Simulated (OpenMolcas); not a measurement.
**Geometry relaxation of AsH₃ (part 1 of 4)**

System: AsH₃, SMILES [AsH3].
Method: CASSCF/cc-pVDZ (OpenMolcas 26.06).

The geometry comes from this level: PBE0-D4/def2-TZVP.

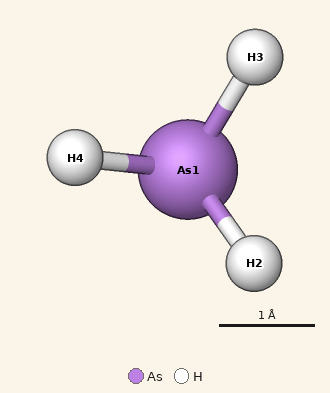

*The structure as given in the input (ball-and-stick view, seen at a tilt; atoms are numbered from 1 in the order of the input).*

Bond lengths as drawn: As–H 1.52 Å.

**The input**
```
>>> EXPORT MOLCAS_PRINT=2

&GATEWAY
  COORD
  4
  bohr
  As    -0.40780290     0.92143046    -0.65384524
  H      0.66121517     1.19109438     2.00197586
  H     -2.01822750    -1.33320178     0.11546227
  H      1.76481523    -0.77951203    -1.46359288
  BASIS=cc-pVDZ
  GROUP=NoSym
>>> COPY $CurrDir/step2.RasOrb $Project.RasOrb
>>> EXPORT MOLCAS_MAXITER=40
>>> Do While

&SEWARD

&RASSCF
  FILEORB=$Project.RasOrb
  SPIN=1
  NACTEL=8 0 0
  INACTIVE=14
  RAS2=7
  ORBLISTING=Nothing
  ORBAPPEAR=Compact

&SLAPAF
>>> EndDo
```

Machine: 1 thread of Intel Xeon @ 2.50GHz (Skylake/Cascade Lake), 160 GiB of memory available, shared host.

Launch command:
```bash
export MOLCAS_MEM=1860
pymolcas step5.inp > step5.log
```

**Log**
```
--- Start Module: gateway ---

                                              &GATEWAY

                       available to each process: 1.9 GB of memory, 1 thread

++    Symmetry information:
      ---------------------

                    Character Table for C1

                             E
                    a        1  x, y, xy, Rz, z, xz, Ry, yz, Rx, I
--

++    Basis set information:
      ----------------------

      Basis set label: AS.CC-PVDZ.........

      Electronic valence basis set:
      ------------------
      Associated Effective Charge  33.000000 au
      Associated Actual Charge     33.000000 au
      Nuclear Model: Point charge

      Shell  nPrim  nBasis  Cartesian Spherical Contaminant
         s      14       5        X
         p      11       4        X
         d       6       2                 X

      Basis set label: H.CC-PVDZ.........

      Electronic valence basis set:
      ------------------
      Associated Effective Charge   1.000000 au
      Associated Actual Charge      1.000000 au
      Nuclear Model: Point charge

      Shell  nPrim  nBasis  Cartesian Spherical Contaminant
         s       4       2        X
         p       1       1        X
--

++    Molecular structure info:
      -------------------------

                    ************************************************
                    **** Cartesian Coordinates / bohr, angstrom ****
                    ************************************************

     Center  Label                x              y              z                     x              y              z
        1      AS1             -0.407803       0.921430      -0.653845             -0.215800       0.487600      -0.346000
        2      H2               0.661215       1.191094       2.001976              0.349900       0.630300       1.059400
        3      H3              -2.018228      -1.333202       0.115462             -1.068000      -0.705500       0.061100
        4      H4               1.764815      -0.779512      -1.463593              0.933900      -0.412500      -0.774500

                    ***************************************
                    *    InterNuclear Distances / bohr    *
                    ***************************************

               1 AS1           2 H2            3 H3            4 H4
    1 AS1      0.000000
    2 H2       2.875570        0.000000
    3 H3       2.875529        4.136474        0.000000
    4 H4       2.875616        4.136592        4.136593        0.000000

                    *******************************************
                    *    InterNuclear Distances / angstrom    *
                    *******************************************

               1 AS1           2 H2            3 H3            4 H4
    1 AS1      0.000000
    2 H2       1.521686        0.000000
    3 H3       1.521665        2.188928        0.000000
    4 H4       1.521710        2.188990        2.188991        0.000000

                    **************************************
                    *    Valence Bond Angles / degree    *
                    **************************************
                          Atom centers                 Phi
                      2 H2       1 AS1      3 H3        91.99
                      2 H2       1 AS1      4 H4        91.99
                      3 H3       1 AS1      4 H4        91.99
--

            Nuclear Potential Energy             35.15317791 au

--- Stop Module: gateway /rc=_RC_ALL_IS_WELL_ ---

>>> COPY step2.RasOrb step5.RasOrb

>>> EXPORT MOLCAS_MAXITER = 40

--- Start Module: seward ---

                                              &SEWARD

                       available to each process: 1.9 GB of memory, 1 thread

               SEWARD will generate:
                  Multipole Moment integrals up to order  2
                  Kinetic Energy integrals
                  Nuclear Attraction integrals (point charge)
                  One-Electron Hamiltonian integrals
                  Velocity integrals
                  Orbital angular momentum around ( -0.3867   0.8738  -0.6200 )
                  Velocity quadrupole around ( -0.3867   0.8738  -0.6200 )
                  Two-Electron Repulsion integrals

                   Integrals are discarded if absolute value <: 1.00E-14
                   Integral cutoff threshold is set to       <: 1.00E-16

            Nuclear Potential Energy             35.15317791 au

      Basis set specifications :
      Symmetry species         a
      Basis functions           42

--- Stop Module: seward /rc=_RC_ALL_IS_WELL_ ---
--- Module seward spent 1 second ---

--- Start Module: rasscf ---

                                              &RASSCF

                       available to each process: 1.9 GB of memory, 1 thread

      Header of the ONEINT file:
      --------------------------

      OrdInt status: non-squared

      Cartesian coordinates in angstrom:
      -----------------------------------------------------
      No.  Label        X            Y            Z
      -----------------------------------------------------
       1   AS1       -0.21580000   0.48760000  -0.34600000
       2   H2         0.34990000   0.63030000   1.05940000
       3   H3        -1.06800000  -0.70550000   0.06110000
       4   H4         0.93390000  -0.41250000  -0.77450000
      -----------------------------------------------------
      Nuclear repulsion energy =   35.15317791

++    Wave function specifications:
      -----------------------------

      Number of closed shell electrons          28
      Number of electrons in active shells       8
      Max number of holes in RAS1 space          0
      Max nr of electrons in RAS3 space          0
      Number of inactive orbitals               14
      Number of active orbitals                  7
      Number of secondary orbitals              21
      Spin quantum number                      0.0
      State symmetry                             1
--

++    Orbital specifications:
      -----------------------

      Symmetry species                           1
                                                 a
      Frozen orbitals                            0
      Inactive orbitals                         14
      Active orbitals                            7
      RAS1 orbitals                              0
      RAS2 orbitals                              7
      RAS3 orbitals                              0
      Secondary orbitals                        21
      Deleted orbitals                           0
      Number of basis functions                 42
--

++    CI expansion specifications:
      ----------------------------

      Number of CSFs                           490
      Number of spin combinations              630
      Number of determinants                  1225
      Number of root(s) required                 1
      Root chosen for geometry opt.              1
      CI root used                               1

      highest root included in the CI            1
      max. size of the explicit Hamiltonian    200
--

++    Optimization specifications:
      ----------------------------

      RASSCF algorithm: Conventional
      Maximum number of macro iterations       200
      Maximum number of SX iterations          100
      Threshold for RASSCF energy            1.000E-08
      Threshold for max MO rotation          1.000E-01
      Threshold for max BLB element          1.000E-04
      Level shift parameter                  5.000E-01
      Make Quasi-Newton update
--

      The MO-coefficients are taken from the file:
      step5.RasOrb
      Title: RASSCF average (pseudo-natural) orbitals

      Total molecular charge    0.00

      ************************************************************************************************************************
      *                                            Wave function control section                                             *
      ************************************************************************************************************************

                                         RASSCF iterations: Energy and convergence statistics
                                         ----------------------------------------------------

          iter iter root      energy       change     param      element    value   shift minimum  type update hh:mm:ss
 Nr of preliminary CI iterations:   3
      Total energies have been shifted. Add                -2000.00 au
        1   1   19    1  -235.93501297    0.00E+00   2.14E-01*  18  25 1 -2.63E-02*  0.00   0.00    SX    NO    0:00:00
        2   3    9    1  -235.94799614   -1.30E-02*  5.72E-02   16  33 1  5.21E-03*  0.00   0.00    SX    NO    0:00:00
        3   3    9    1  -235.94965184   -1.66E-03*  2.61E-02   20  33 1 -2.22E-03*  0.00   0.00    SX    NO    0:00:00
        4   3    9    1  -235.95008452   -4.33E-04*  1.60E-02   20  33 1 -1.32E-03*  0.00   0.00    SX    NO    0:00:00
        5   3    9    1  -235.95022546   -1.41E-04*  2.10E-02   20  33 1 -7.95E-04*  0.00   2.44    LS   YES    0:00:00
        6   4    8    1  -235.95029973   -7.43E-05*  3.43E-03   16  33 1 -9.73E-04*  0.00   1.10    QN   YES    0:00:00
        7   3    7    1  -235.95030401   -4.28E-06*  1.52E-03   16  33 1 -3.13E-04*  0.00   1.44    LS   YES    0:00:00
        8   3    7    1  -235.95030445   -4.34E-07*  9.06E-04   12  28 1  1.86E-04*  0.00   0.99    QN   YES    0:00:00
        9   3    7    1  -235.95030474   -2.89E-07*  5.10E-04   16  33 1  4.22E-05   0.00   1.23    QN   YES    0:00:00
       10   3    5    1  -235.95030477   -3.61E-08*  2.30E-04   16  33 1  1.91E-05   0.00   1.30    QN   YES    0:00:00
       11   3    5    1  -235.95030478   -6.29E-09  -4.84E-05   10  33 1 -6.17E-06   0.00   1.27    QN   YES    0:00:00
      Convergence after 11 iterations
       12   1    5    1  -235.95030478   -5.42E-10  -4.84E-05   16  33 1 -1.69E-06   0.00   1.27    QN   YES    0:00:00

      ************************************************************************************************************************
                                                      Wave function printout:
                       occupation of active orbitals, and spin coupling of open shells (u,d: Spin up or down)
      ************************************************************************************************************************

      Note: transformation to natural orbitals
      has been made, which may change the order of the CSFs.

      printout of CI-coefficients larger than  0.05 for root  1
      energy=   -2235.950305
      conf/sym  1111111     Coeff  Weight
             1  2222000   0.97706 0.95465
            20  22udu0d  -0.06515 0.00424
            43  2u2d0ud   0.06517 0.00425
            71  2202200  -0.07640 0.00584
            92  2ud2ud0   0.05258 0.00277
           134  2022020  -0.07638 0.00583

      Natural orbitals and occupation numbers for root  1
      sym 1:   1.994454   1.968446   1.968444   1.976574   0.034124   0.034123   0.023836

      ************************************************************************************************************************
      *                                                    Final results                                                     *
      ************************************************************************************************************************

++    Final optimization conditions:
      ------------------------------

      Average CI energy                           -2235.95030478
      RASSCF energy for state  1                  -2235.95030478
      Super-CI energy                                -0.00000000
      RASSCF energy change                            0.00000000
      Max change in MO coefficients               3.210E-04
      Max non-diagonal density matrix element    -4.836E-05
      Maximum BLB matrix element                 -1.689E-06
      (orbital pair  16,  33 in symmetry   1)
      Norm of electronic gradient            4.487E-06
--

      Final state energy(ies):
      ------------------------

::    RASSCF root number  1 Total energy:  -2235.95030478
      Von Neumann Entropy (Root   1) =  0.34253

      Mulliken population analysis for root number:  1
      -----------------------------------------------

++    Molecular charges:
      ------------------

      Mulliken charges per centre
      ---------------------------

                AS1     H2      H3      H4
      Total   32.9089  1.0304  1.0304  1.0304

      N-E      0.0911 -0.0304 -0.0304 -0.0304

      Total electronic charge=   36.000000

      Total            charge=   -0.000000
--

      Expectation values of various properties for root number:  1
      -----------------------------------------------------------

++    Molecular properties:
      ---------------------

      Charge (e):
                      =   -0.0000
      Dipole Moment (debye):
      Origin of the operator (angstrom)=   -0.2046    0.4624   -0.3281
                   X=  1.7287E-01               Y= -3.9075E-01               Z=  2.7726E-01           Total=  5.0936E-01
      Quadrupole Moment (debye*angstrom):
      Origin of the operator (angstrom)=   -0.2046    0.4624   -0.3281
                  XX= -1.9937E+01              XY=  5.2459E-01              XZ= -3.7223E-01              YY= -2.0891E+01
                  YZ=  8.4107E-01              ZZ= -2.0302E+01
      In traceless form (debye*angstrom)
                  XX=  6.5896E-01              XY=  7.8688E-01              XZ= -5.5835E-01              YY= -7.7095E-01
                  YZ=  1.2616E+00              ZZ=  1.1199E-01
--

      Average orbitals are written to the RASORB file
      Natural orbitals for root   1 are written to the RASORB.1 file
      Spin density orbitals for root   1 are written to the SPDORB.1 file

--- Stop Module: rasscf /rc=_RC_ALL_IS_WELL_ ---
--- Module rasscf spent 1 second ---

--- Start Module: slapaf ---

                                              &SLAPAF

                       available to each process: 1.9 GB of memory, 1 thread

--- Stop Module: slapaf /rc=_RC_INVOKED_OTHER_MODULE_ ---

--- Start Module: alaska ---

                                              &ALASKA

                       available to each process: 1.9 GB of memory, 1 thread

                     Threshold for contributions to the gradient: 1.000E-07

                    ********************************************
                    * Symmetry Adapted Cartesian Displacements *
                    ********************************************

           Irreducible representation : a
           Basis function(s) of irrep: x, y, xy, Rz, z, xz, Ry, yz, Rx, I
```

Cost: the OpenMolcas run behind this (4 atoms in its input) took 19 s of wall time on one thread of Intel Xeon Platinum 8259CL (Skylake/Cascade Lake). The machine was shared with other jobs.
